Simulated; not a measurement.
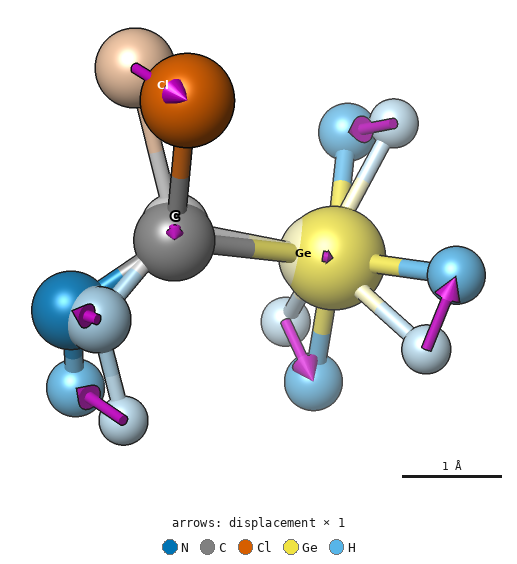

A relaxation of CH4ClGeN (coarse preliminary run). The starting structure is drawn faded, the final one solid; purple arrows show the displacements, at their true length. The two geometries are superimposed by the best rigid fit.

Style: ball-and-stick. Shown at a tilt.

The start comes from a force field.

Theory: RKS PBE-D4/def2-SVP.

Input
```yaml
crystal:
  periodic: [false, false, false]
  atoms:
    - {symbol: N, position_ang: [1.613100, 0.808600, -0.396300]}
    - {symbol: C, position_ang: [0.922600, -0.056700, 0.234500]}
    - {symbol: Cl, position_ang: [1.759400, -1.113600, 1.316000]}
    - {symbol: Ge, position_ang: [-0.900000, -0.253600, 0.009700]}
    - {symbol: H, position_ang: [1.080400, 1.482100, -1.074500]}
    - {symbol: H, position_ang: [-1.687900, 1.064400, 0.423300]}
    - {symbol: H, position_ang: [-1.259000, -0.577000, -1.468000]}
    - {symbol: H, position_ang: [-1.436400, -1.411200, 0.899500]}
basis:
  gaussian: {orbitals: def2-SVP}
hamiltonian: {xc: pbe, dispersion: d4}
relax: {f_tol: 0.03, max_steps: 200}
```

Command:
```bash
dft run in.yaml --threads 4 --pin off --events-out ev --progress --plain --max-ram 10444MiB
```

### What happened in the run?

The energy falls by 40.1 kJ/mol in 16 accepted moves (18 points after the start). Largest force component: 3.3 eV/Å at the start, 0.026 eV/Å at the end. The line search rejected the trial steps at points 4, 9 of the run, counted from 0. The forces were under the threshold at step 7 (counted from 0), but the run went on from there. The largest move after the best rigid fit is that of Cl3, 0.93 Å. By element the largest moves are Cl 0.93 Å, H 0.84 Å, N 0.36 Å, C 0.16 Å, Ge 0.12 Å. Some distances before and after: C2–Ge4 1.847 → 1.988 Å, N1–H5 1.094 → 1.034 Å, C2–Cl3 1.728 → 1.783 Å, Ge4–H6 1.590 → 1.547 Å. Among the angles between lasting bonds that change: Cl3–C2–Ge4 119.3° → 111.0°, N1–C2–Ge4 123.2° → 130.7°, C2–N1–H5 117.5° → 110.6°. Among other motions, groups turn about C2–Ge4 by about 60°.

A run of the calculation behind this (8 atoms in its input) took 13 s on 4 threads of Intel Xeon Platinum 8488C. The host was shared, and the program was a development build.
